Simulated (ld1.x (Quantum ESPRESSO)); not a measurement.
# A TM potential for rhenium, from input to tests

Aim: build the potential from the settings below, then test how well it stands in for the atom: other configurations, scattering, ghost states and the plane-wave cutoff that it needs.

Program: ld1.x (Quantum ESPRESSO) 7.5. Reference atom: PBE, scalar-relativistic, spherical and spin-unpolarised. All values are calculated.

## 1. Settings

Typed settings, in words:

```
element                 : rhenium (Re, Z = 75)
type                    : norm-conserving Troullier–Martins (Kleinman–Bylander form)
frozen core             : [Xe] 4f14
valence charge          : 7
reference configuration : 5d5 6s2 6p0
partial waves           : 6s (bound): rc 2.10 bohr; 6p (bound, empty): rc 4.05 bohr; 5d (bound): rc 1.90 bohr
local potential         : the d channel
core correction         : a·sin(br)/r model core inside 1.25 bohr
```

## 2. The generation run

File Re.in:

```
 &input
   title='Re', zed=75., rel=1, dft='PBE', iswitch=3,
   config='[Xe] 4f14 5d5 6s2 6p0',
   nld=3, rlderiv=4.40, eminld=-2.0, emaxld=5.0, deld=0.02
 /
 &inputp
   pseudotype=2, tm=.true., lloc=2,
   nlcc=.true., rcore=1.25,
   file_pseudopw='Re.UPF', file_wfcaegen='ae.wfc', file_wfcncgen='nc.wfc', file_beta='beta', file_chi='chi'
 /
3
6S  1  0   2.00   0.00  2.10  2.10  0.0
6P  2  1   0.00   0.00  4.05  4.05  0.0
5D  3  2   5.00   0.00  1.90  1.90  0.0
 &test
   configts(1)='5d5 6s2 6p0'
 /
```

Command:

```console
$ ld1.x < Re.in > Re.out
```

The output, Re.out (without the banner and most projector matrices):

```text
     Program LD1 v.7.5
     --------------------------- All-electron run ----------------------------

     Re
     scalar relativistic calculation

     atomic number is 75.00
     dft =PBE   lsd =0 sic =0 latt =0  beta=0.20 tr2=1.0E-14
     Exchange-correlation= PBE
                           (   1   4   3   4   0   0   0)
     mesh =1275 r(mesh) = 100.23444 a.u. xmin = -7.00 dx = 0.01250
     1 Ry =  13.60569312 eV, c = 137.03599908

     n l     nl                  e(Ry)          e(Ha)          e(eV)
     1 0     1S 1( 2.00)     -5267.4769     -2633.7385    -71667.6744
     2 0     2S 1( 2.00)      -913.2682      -456.6341    -12425.6473
     2 1     2P 1( 6.00)      -796.8984      -398.4492    -10842.3545
     3 0     3S 1( 2.00)      -211.4388      -105.7194     -2876.7719
     3 1     3P 1( 6.00)      -177.1313       -88.5657     -2409.9947
     4 0     4S 1( 2.00)       -44.1250       -22.0625      -600.3514
     4 1     4P 1( 6.00)       -32.8744       -16.4372      -447.2790
     3 2     3D 1(10.00)      -138.2712       -69.1356     -1881.2760
     5 0     5S 1( 2.00)        -6.2658        -3.1329       -85.2509
     5 1     5P 1( 6.00)        -3.4552        -1.7276       -47.0102
     4 2     4D 1(10.00)       -18.7666        -9.3833      -255.3319
     4 3     4F 1(14.00)        -3.1096        -1.5548       -42.3086
     5 2     5D 1( 5.00)        -0.3944        -0.1972        -5.3666
     6 0     6S 1( 2.00)        -0.4368        -0.2184        -5.9431
     6 1     6P 1( 0.00)        -0.0969        -0.0485        -1.3188

     final scf error:  7.4E-15 reached in  28 iterations

     Etot =  -33384.463864 Ry,  -16692.231932 Ha, -454218.770407 eV

     Ekin =   36900.500848 Ry,   18450.250424 Ha,  502056.890627 eV
     Encl =  -82648.425118 Ry,  -41324.212559 Ha,-1124489.109253 eV
     Eh   =   13024.213036 Ry,    6512.106518 Ha,  177203.445741 eV
     Exc  =    -660.752631 Ry,    -330.376315 Ha,   -8989.997522 eV

     normalization and overlap integrals

     s(1S/1S) =  1.000000  <r> =   0.0180  <r2> =    0.0004  r(max) =   0.0112
     s(2S/2S) =  1.000000  <r> =   0.0762  <r2> =    0.0069  r(max) =   0.0644
     s(2P/2P) =  1.000000  <r> =   0.0683  <r2> =    0.0057  r(max) =   0.0527
     s(3S/3S) =  1.000000  <r> =   0.1974  <r2> =    0.0446  r(max) =   0.1818
     s(3P/3P) =  1.000000  <r> =   0.1979  <r2> =    0.0454  r(max) =   0.1795
     s(4S/4S) =  1.000000  <r> =   0.4405  <r2> =    0.2190  r(max) =   0.4148
     s(4P/4P) =  1.000000  <r> =   0.4686  <r2> =    0.2497  r(max) =   0.4306
     s(3D/3D) =  1.000000  <r> =   0.1792  <r2> =    0.0376  r(max) =   0.1470
     s(5S/5S) =  1.000000  <r> =   1.0356  <r2> =    1.2047  r(max) =   0.9347
     s(5P/5P) =  1.000000  <r> =   1.2080  <r2> =    1.6546  r(max) =   1.0592
     s(4D/4D) =  1.000000  <r> =   0.5000  <r2> =    0.2895  r(max) =   0.4415
     s(4F/4F) =  1.000000  <r> =   0.5805  <r2> =    0.4193  r(max) =   0.4148
     s(5D/5D) =  1.000000  <r> =   1.9322  <r2> =    4.5493  r(max) =   1.4120
     s(6S/6S) =  1.000000  <r> =   3.0715  <r2> =   10.8016  r(max) =   2.5728
     s(6P/6P) =  1.000000  <r> =   4.7579  <r2> =   26.7682  r(max) =   3.6510

     ------------------------ End of All-electron run ------------------------

     --------------------- Generating NC pseudopotential ---------------------

      Generating local pot.: lloc=2, matching radius rcloc =   1.9000

      Computing core charge for nlcc:

       r > 1.26 : true rho core
       r < 1.26 : rho core = a sin(br)/r    a=  12.99  b=   2.02

      Integrated core pseudo-charge :  11.83

      Wfc   6S  rcut= 2.080  Using Troullier-Martins method

      Wfc   6P  rcut= 4.086  Using Troullier-Martins method

     ------------------- End of pseudopotential generation -------------------

     [... the all-electron block is printed once more ...]


     Computing logarithmic derivative in   4.37664
     Computing logarithmic derivative in   4.37664
     Computing the partial wave expansion
     R is outside the sphere for l=    0 j= 0.00
     R is outside the sphere for l=    1 j= 0.00
       no projector for channel:   2

     ---------------------- Testing the pseudopotential ----------------------

     Re
     scalar relativistic calculation

     atomic number is 75.00   valence charge is  7.00
     dft =PBE   lsd =0 sic =0 latt =0  beta=0.20 tr2=1.0E-14
     mesh =1275 r(mesh) = 100.23444 xmin = -7.00 dx = 0.01250

     n l     nl             e AE (Ry)        e PS (Ry)    De AE-PS (Ry)
     3 2     5D   1( 5.00)       -0.39444       -0.39444        0.00000
     1 0     6S   1( 2.00)       -0.43681       -0.43681       -0.00000
     2 1     6P   1( 0.00)       -0.09693       -0.09693        0.00000

     eps = 6.0E-15  iter = 11

     Etot =  -33384.463864 Ry,  -16692.231932 Ha, -454218.770407 eV
     Etotps =   -39.606769 Ry,     -19.803385 Ha,    -538.877546 eV

     Ekin =      18.168039 Ry,       9.084019 Ha,     247.188762 eV
     Encl =     -54.272351 Ry,     -27.136176 Ha,    -738.412957 eV
     Ehrt =      19.840729 Ry,       9.920365 Ha,     269.946873 eV
     Ecxc =     -24.422343 Ry,     -12.211172 Ha,    -332.282910 eV
     (Ecc =     -17.650660 Ry,      -8.825330 Ha,    -240.149470 eV)
     Epseu=       1.079157 Ry,       0.539579 Ha,      14.682685 eV

     ---------------------- End of pseudopotential test ----------------------
```

Wall time 1.9 s (1 thread of Neoverse-V1, shared host). (Generation and the later configuration tests together.)

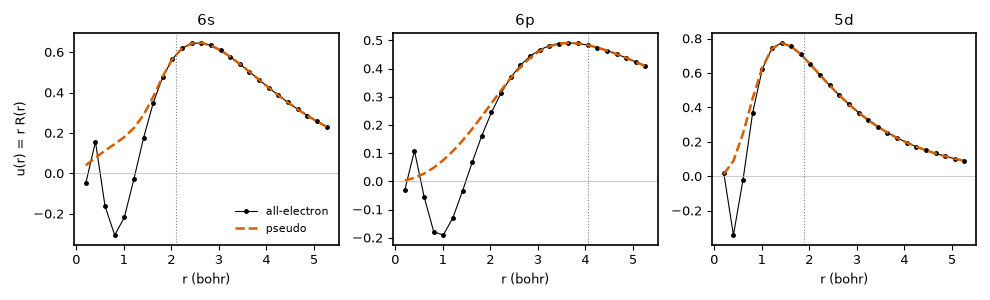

Bound waves of the atom and their pseudo partners (6s, 6p, 5d), with the matching radii dotted. The curves join 26 sampled radii, too few to resolve the innermost nodes.

## 3. Configuration tests

File Re.test.in:

```
 &input
   title='Re', zed=75., rel=1, dft='PBE', iswitch=2,
   config='[Xe] 4f14 5d5 6s2 6p0'
 /
 &test
   file_pseudo='Re.UPF', nconf=8,
   configts(1)='5d5 6s2 6p0',
   configts(2)='5d5 6s1 6p0',
   configts(3)='5d5 6s0 6p0',
   configts(4)='5d4 6s0 6p0',
   configts(5)='5d4 6s2 6p1',
   configts(6)='5d5 6s1.5 6p0',
   configts(7)='5d5.5 6s1.5 6p0',
   configts(8)='5d6 6s1 6p0'
 /
```

Command:

```console
$ ld1.x < Re.test.in > Re.test.out
```

Re.test.out, the pseudopotential blocks, each with the warnings that came before it:

```text
     ---------------------- Testing the pseudopotential ----------------------

     Re
     scalar relativistic calculation

     atomic number is 75.00   valence charge is  7.00
     dft =PBE   lsd =0 sic =0 latt =0  beta=0.20 tr2=1.0E-14
     mesh =1275 r(mesh) = 100.23444 xmin = -7.00 dx = 0.01250

     n l     nl             e AE (Ry)        e PS (Ry)    De AE-PS (Ry)
     3 2     5D   1( 5.00)       -0.39444       -0.39444        0.00000
     1 0     6S   1( 2.00)       -0.43681       -0.43681       -0.00000
     2 1     6P   1( 0.00)       -0.09693       -0.09693        0.00000

     eps = 3.7E-15  iter = 11

     Etot =  -33384.463864 Ry,  -16692.231932 Ha, -454218.770407 eV
     Etotps =   -39.606769 Ry,     -19.803384 Ha,    -538.877541 eV

     Ekin =      18.168039 Ry,       9.084020 Ha,     247.188766 eV
     Encl =     -54.272351 Ry,     -27.136176 Ha,    -738.412954 eV
     Ehrt =      19.840729 Ry,       9.920365 Ha,     269.946872 eV
     Ecxc =     -24.422343 Ry,     -12.211172 Ha,    -332.282909 eV
     (Ecc =     -17.650660 Ry,      -8.825330 Ha,    -240.149470 eV)
     Epseu=       1.079157 Ry,       0.539579 Ha,      14.682685 eV

     ---------------------- End of pseudopotential test ----------------------

     Warning: n=2, l=1 expected 0 nodes, found 1
     ---------------------- Testing the pseudopotential ----------------------

     Re
     scalar relativistic calculation

     atomic number is 75.00   valence charge is  7.00
     dft =PBE   lsd =0 sic =0 latt =0  beta=0.20 tr2=1.0E-14
     mesh =1275 r(mesh) = 100.23444 xmin = -7.00 dx = 0.01250

     n l     nl             e AE (Ry)        e PS (Ry)    De AE-PS (Ry)
     3 2     5D   1( 5.00)       -0.95120       -0.95005       -0.00115
     1 0     6S   1( 1.00)       -0.93218       -0.93328        0.00109
     2 1     6P   1( 0.00)       -0.51217       -0.51217        0.00000

     eps = 7.2E-15  iter =  9

     Etot =  -33383.784153 Ry,  -16691.892077 Ha, -454209.522475 eV
     Etotps =   -38.926320 Ry,     -19.463160 Ha,    -529.619560 eV
     dEtot_ae =       0.679710 Ry
     dEtot_ps =       0.680449 Ry,   Delta E=      -0.000739 Ry

     Ekin =      18.718640 Ry,       9.359320 Ha,     254.680075 eV
     Encl =     -50.417248 Ry,     -25.208624 Ha,    -685.961599 eV
     Ehrt =      16.183664 Ry,       8.091832 Ha,     220.189970 eV
     Ecxc =     -24.054093 Ry,     -12.027046 Ha,    -327.272605 eV
     (Ecc =     -17.650660 Ry,      -8.825330 Ha,    -240.149470 eV)
     Epseu=       0.642716 Ry,       0.321358 Ha,       8.744598 eV

     ---------------------- End of pseudopotential test ----------------------

     ---------------------- Testing the pseudopotential ----------------------

     Re
     scalar relativistic calculation

     atomic number is 75.00   valence charge is  7.00
     dft =PBE   lsd =0 sic =0 latt =0  beta=0.20 tr2=1.0E-14
     mesh =1275 r(mesh) = 100.23444 xmin = -7.00 dx = 0.01250

     n l     nl             e AE (Ry)        e PS (Ry)    De AE-PS (Ry)
     3 2     5D   1( 5.00)       -1.57405       -1.57265       -0.00140
     1 0     6S   1( 0.00)       -1.47497       -1.47814        0.00317
     2 1     6P   1( 0.00)       -0.98431       -0.98431        0.00000

     eps = 4.7E-15  iter = 12

     Etot =  -33382.584513 Ry,  -16691.292256 Ha, -454193.200530 eV
     Etotps =   -37.724260 Ry,     -18.862130 Ha,    -513.264701 eV
     dEtot_ae =       1.879351 Ry
     dEtot_ps =       1.882509 Ry,   Delta E=      -0.003158 Ry

     Ekin =      19.255888 Ry,       9.627944 Ha,     261.989704 eV
     Encl =     -45.996636 Ry,     -22.998318 Ha,    -625.816110 eV
     Ehrt =      12.665680 Ry,       6.332840 Ha,     172.325352 eV
     Ecxc =     -23.649192 Ry,     -11.824596 Ha,    -321.763646 eV
     (Ecc =     -17.650660 Ry,      -8.825330 Ha,    -240.149470 eV)

     ---------------------- End of pseudopotential test ----------------------

     ---------------------- Testing the pseudopotential ----------------------

     Re
     scalar relativistic calculation

     atomic number is 75.00   valence charge is  7.00
     dft =PBE   lsd =0 sic =0 latt =0  beta=0.20 tr2=1.0E-14
     mesh =1275 r(mesh) = 100.23444 xmin = -7.00 dx = 0.01250

     n l     nl             e AE (Ry)        e PS (Ry)    De AE-PS (Ry)
     3 2     5D   1( 4.00)       -2.42984       -2.44366        0.01382  !
     1 0     6S   1( 0.00)       -2.16150       -2.16740        0.00591  !
     2 1     6P   1( 0.00)       -1.57807       -1.57807        0.00000

     eps = 6.3E-16  iter =  7

     Etot =  -33380.590613 Ry,  -16690.295306 Ha, -454166.072145 eV
     Etotps =   -35.724978 Ry,     -17.862489 Ha,    -486.063087 eV
     dEtot_ae =       3.873251 Ry
     dEtot_ps =       3.881791 Ry,   Delta E=      -0.008540 Ry

     Ekin =      16.974332 Ry,       8.487166 Ha,     230.947551 eV
     Encl =     -38.590470 Ry,     -19.295235 Ha,    -525.050085 eV
     Ehrt =       8.612253 Ry,       4.306127 Ha,     117.175677 eV
     Ecxc =     -22.721094 Ry,     -11.360547 Ha,    -309.136230 eV
     (Ecc =     -17.650660 Ry,      -8.825330 Ha,    -240.149470 eV)

     ---------------------- End of pseudopotential test ----------------------

     BEWARE! Errors in PS-KS equations
     ---------------------- Testing the pseudopotential ----------------------

     Re
     scalar relativistic calculation

     atomic number is 75.00   valence charge is  7.00
     dft =PBE   lsd =0 sic =0 latt =0  beta=0.20 tr2=1.0E-14
     mesh =1275 r(mesh) = 100.23444 xmin = -7.00 dx = 0.01250

     n l     nl             e AE (Ry)        e PS (Ry)    De AE-PS (Ry)
     3 2     5D   1( 4.00)       -0.62406       -1.10054        0.47649  !
     1 0     6S   1( 2.00)       -0.57100       -1.00476        0.43376  !
     2 1     6P   1( 1.00)       -0.17627       -0.17627        0.00000

     eps = 1.4E-15  iter = 29

     Etot =  -33384.092157 Ry,  -16692.046078 Ha, -454213.713076 eV
     Etotps =   -39.047462 Ry,     -19.523731 Ha,    -531.267789 eV
     dEtot_ae =       0.371707 Ry
     dEtot_ps =       0.559306 Ry,   Delta E=      -0.187600 Ry

     Ekin =      16.181440 Ry,       8.090720 Ha,     220.159712 eV
     Encl =     -48.339451 Ry,     -24.169725 Ha,    -657.691730 eV
     Ehrt =      15.400842 Ry,       7.700421 Ha,     209.539129 eV
     Ecxc =     -23.677943 Ry,     -11.838972 Ha,    -322.154831 eV
     (Ecc =     -17.650660 Ry,      -8.825330 Ha,    -240.149470 eV)
     Epseu=       1.387649 Ry,       0.693825 Ha,      18.879930 eV

     ---------------------- End of pseudopotential test ----------------------

     ---------------------- Testing the pseudopotential ----------------------

     Re
     scalar relativistic calculation

     atomic number is 75.00   valence charge is  7.00
     dft =PBE   lsd =0 sic =0 latt =0  beta=0.20 tr2=1.0E-14
     mesh =1275 r(mesh) = 100.23444 xmin = -7.00 dx = 0.01250

     n l     nl             e AE (Ry)        e PS (Ry)    De AE-PS (Ry)
     3 2     5D   1( 5.00)       -0.66349       -0.66287       -0.00063
     1 0     6S   1( 1.50)       -0.67770       -0.67816        0.00046
     2 1     6P   1( 0.00)       -0.29555       -0.29598        0.00043

     eps = 4.5E-15  iter =  9

     Etot =  -33384.185965 Ry,  -16692.092983 Ha, -454214.989401 eV
     Etotps =   -39.328654 Ry,     -19.664327 Ha,    -535.093596 eV
     dEtot_ae =       0.277899 Ry
     dEtot_ps =       0.278115 Ry,   Delta E=      -0.000216 Ry

     Ekin =      18.443452 Ry,       9.221726 Ha,     250.935952 eV
     Encl =     -52.421401 Ry,     -26.210700 Ha,    -713.229495 eV
     Ehrt =      18.008479 Ry,       9.004240 Ha,     245.017841 eV
     Ecxc =     -24.244391 Ry,     -12.122195 Ha,    -329.861738 eV
     (Ecc =     -17.650660 Ry,      -8.825330 Ha,    -240.149470 eV)
     Epseu=       0.885206 Ry,       0.442603 Ha,      12.043843 eV

     ---------------------- End of pseudopotential test ----------------------

     ---------------------- Testing the pseudopotential ----------------------

     Re
     scalar relativistic calculation

     atomic number is 75.00   valence charge is  7.00
     dft =PBE   lsd =0 sic =0 latt =0  beta=0.20 tr2=1.0E-14
     mesh =1275 r(mesh) = 100.23444 xmin = -7.00 dx = 0.01250

     n l     nl             e AE (Ry)        e PS (Ry)    De AE-PS (Ry)
     3 2     5D   1( 5.50)       -0.34202       -0.34008       -0.00194
     1 0     6S   1( 1.50)       -0.41213       -0.41332        0.00120
     2 1     6P   1( 0.00)       -0.08704       -0.08791        0.00087

     eps = 2.3E-16  iter = 10

     Etot =  -33384.435778 Ry,  -16692.217889 Ha, -454218.388284 eV
     Etotps =   -39.577704 Ry,     -19.788852 Ha,    -538.482093 eV
     dEtot_ae =       0.028086 Ry
     dEtot_ps =       0.029065 Ry,   Delta E=      -0.000979 Ry

     Ekin =      19.105898 Ry,       9.552949 Ha,     259.948991 eV
     Encl =     -55.064217 Ry,     -27.532108 Ha,    -749.186833 eV
     Ehrt =      20.166513 Ry,      10.083256 Ha,     274.379381 eV
     Ecxc =     -24.561919 Ry,     -12.280960 Ha,    -334.181935 eV
     (Ecc =     -17.650660 Ry,      -8.825330 Ha,    -240.149470 eV)
     Epseu=       0.776021 Ry,       0.388010 Ha,      10.558302 eV

     ---------------------- End of pseudopotential test ----------------------

     ---------------------- Testing the pseudopotential ----------------------

     Re
     scalar relativistic calculation

     atomic number is 75.00   valence charge is  7.00
     dft =PBE   lsd =0 sic =0 latt =0  beta=0.20 tr2=1.0E-14
     mesh =1275 r(mesh) = 100.23444 xmin = -7.00 dx = 0.01250

     n l     nl             e AE (Ry)        e PS (Ry)    De AE-PS (Ry)
     3 2     5D   1( 6.00)       -0.29430       -0.29173       -0.00257
     1 0     6S   1( 1.00)       -0.38937       -0.39204        0.00267
     2 1     6P   1( 0.00)       -0.07827       -0.07979        0.00152

     eps = 1.2E-15  iter =  9

     Etot =  -33384.394530 Ry,  -16692.197265 Ha, -454217.827071 eV
     Etotps =   -39.534164 Ry,     -19.767082 Ha,    -537.889698 eV
     dEtot_ae =       0.069334 Ry
     dEtot_ps =       0.072605 Ry,   Delta E=      -0.003271 Ry

     Ekin =      19.957748 Ry,       9.978874 Ha,     271.538994 eV
     Encl =     -55.772539 Ry,     -27.886270 Ha,    -758.824056 eV
     Ehrt =      20.471966 Ry,      10.235983 Ha,     278.535282 eV
     Ecxc =     -24.688535 Ry,     -12.344268 Ha,    -335.904637 eV
     (Ecc =     -17.650660 Ry,      -8.825330 Ha,    -240.149470 eV)
     Epseu=       0.497198 Ry,       0.248599 Ha,       6.764720 eV

     ---------------------- End of pseudopotential test ----------------------
```

1 test gave no usable energy difference (5d4 6s2 6p1).

Energies count from the reference configuration 5d5 6s2 6p0; the error is all-electron less pseudo. A star marks tests that logged a warning.

```csv
valence configuration,charge,ΔE all-electron (eV),error AE − PS (meV)
5d5 6s1 6p0 *,+1,9.248,-10
5d5 6s0 6p0,+2,25.570,-43
5d4 6s0 6p0,+3,52.698,-116
5d5 6s1.5 6p0,+0.5,3.781,-2.9
5d5.5 6s1.5 6p0,0,0.382,-13
5d6 6s1 6p0,0,0.943,-45
```

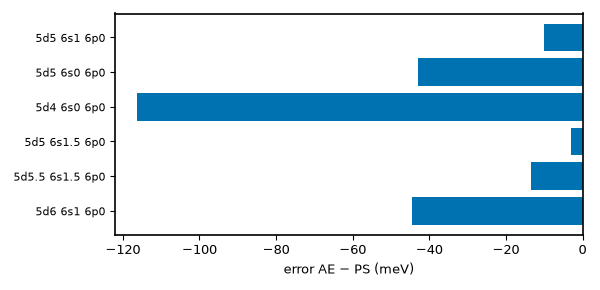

Error of the potential in each test configuration.

## 4. Logarithmic derivatives

Taken from the files of the generation run. The phase is arctan(r·u′/u) with u = r·R, unwrapped, with energies in Ry. A pole is an energy at which the radial function vanishes at the test radius. The pseudo phase is shifted by a multiple of π to meet the all-electron one at the reference energy. Levels narrower than the energy grid can be missing from the poles. The last column is the largest difference on the grid between −1 and +1 Ry.

| channel | radius (bohr) | reference (Ry) | poles AE | poles PS | window around the reference with phases within 0.05 rad (Ry) | largest difference near zero (rad) |
| --- | --- | --- | --- | --- | --- | --- |
| s | 4.38 | -0.44 | -0.22, 2.40 | -0.22, 2.30 | below 0.9 | 0.055 |
| p | 4.38 | -0.10 | 0.44, 3.28 | -0.61, 0.45, 3.15 | -0.6 to 4.1 | 3.137 |
| d | 4.38 | -0.39 | -0.36, 1.62, 4.83 | -0.36, 1.61, 4.79 | below 2.9 | 0.005 |

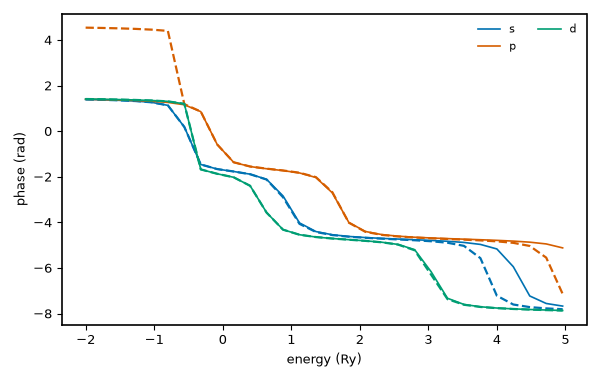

All-electron (solid) and pseudo (dashed) phases against energy.

## 5. Cutoff and ghost test in a Bessel basis

A separate test, outside the generator: the pseudo-atom's Hamiltonian at the reference potential is diagonalised in spherical Bessel functions j_l(qr) that vanish at 20 bohr, with q² up to the cutoff.

All-electron valence levels (Ry): 6s -0.4368, 6p -0.0969, 5d -0.3944. The lowest levels of each channel (Ry) by cutoff; the last column sums, over occupied levels, occupation times the distance from the level at 400 Ry. A positive value at high cutoff is not a bound level.

| cutoff (Ry) | s #1 | s #2 | p #1 | p #2 | d #1 | f #1 | Σ f·Δε (mRy) |
| --- | --- | --- | --- | --- | --- | --- | --- |
| 8 | -1.2056 | -0.3915 | -0.0969 | 0.0508 | -0.0667 | 0.1113 | 1729.3 |
| 10 | -1.9993 | -0.4165 | -0.0969 | 0.0508 | -0.1382 | 0.1113 | 1321.6 |
| 12 | -2.6067 | -0.4269 | -0.0969 | 0.0499 | -0.2108 | 0.1113 | 938.0 |
| 18 | -3.2891 | -0.4350 | -0.4132 | -0.0969 | -0.3407 | 0.1113 | 272.3 |
| 21 | -3.3542 | -0.4352 | -0.5061 | -0.0969 | -0.3668 | 0.1113 | 141.5 |
| 25 | -3.3741 | -0.4352 | -0.5747 | -0.0969 | -0.3817 | 0.1113 | 66.6 |
| 30 | -3.3776 | -0.4358 | -0.5970 | -0.0969 | -0.3914 | 0.1113 | 17.1 |
| 35 | -3.3779 | -0.4364 | -0.6018 | -0.0969 | -0.3940 | 0.1113 | 3.2 |
| 40 | -3.3786 | -0.4365 | -0.6023 | -0.0969 | -0.3944 | 0.1113 | 0.9 |
| 45 | -3.3787 | -0.4365 | -0.6023 | -0.0969 | -0.3944 | 0.1113 | 0.8 |
| 50 | -3.3787 | -0.4366 | -0.6024 | -0.0969 | -0.3944 | 0.1113 | 0.6 |
| 400 | -3.3790 | -0.4368 | -0.6027 | -0.0969 | -0.3944 | 0.1113 | 0.0 |

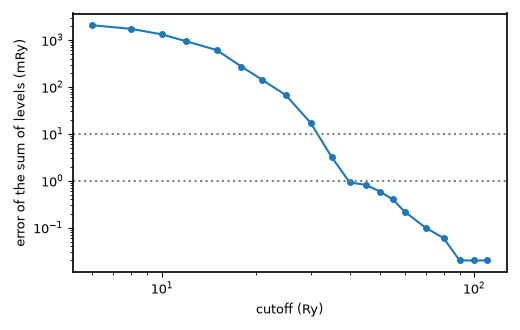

Occupation-weighted error of the valence levels against the cutoff; the dotted lines mark 10 and 1 mRy.

The sum stays within 10 mRy from 35 Ry and within 1 mRy from 40 Ry. The sum leaves out empty levels, which can need more. Ghost test: ghost states, bound below the all-electron valence or empty levels of the same l: s at -46.0 eV, p at -8.2 eV.

## 6. What came out

| quantity | value |
| --- | --- |
| cutoffs for 10 and 1 mRy, occupied levels | 35 Ry and 40 Ry |
| bound ghosts | s at -45.97 eV, p at -8.20 eV |
| largest test error (AE − PS) | -116 meV, for 5d4 6s0 6p0 (1 test unsolved) |
| largest phase difference near zero energy, channels read | 3.137 rad |

What this shows: A bound ghost (s, p) makes it unfit for use: electrons can fall into a state that the atom doesn't have. The worst unpolarised test, 5d4 6s0 6p0, is off by 116 meV on 52.7 eV; by total energies transferability rates as fair for so large an energy. That test lies far up in energy; among those under 40 eV, nearer to bonding, the largest error is 45 meV. Of the tests 1 gave no usable energy difference, which is a warning in itself. By its cutoff, 35 Ry for the looser tolerance, it is soft on the atom at that tolerance. Of the channels read, p scatters worst near zero energy, by up to 3.14 rad. A step near π is an extra or missing state, not a misfit of shape. The pseudo curves have a pole with no partner nearby in the atom's: p at -0.61 Ry. All of this concerns the isolated atom, not yet a solid.
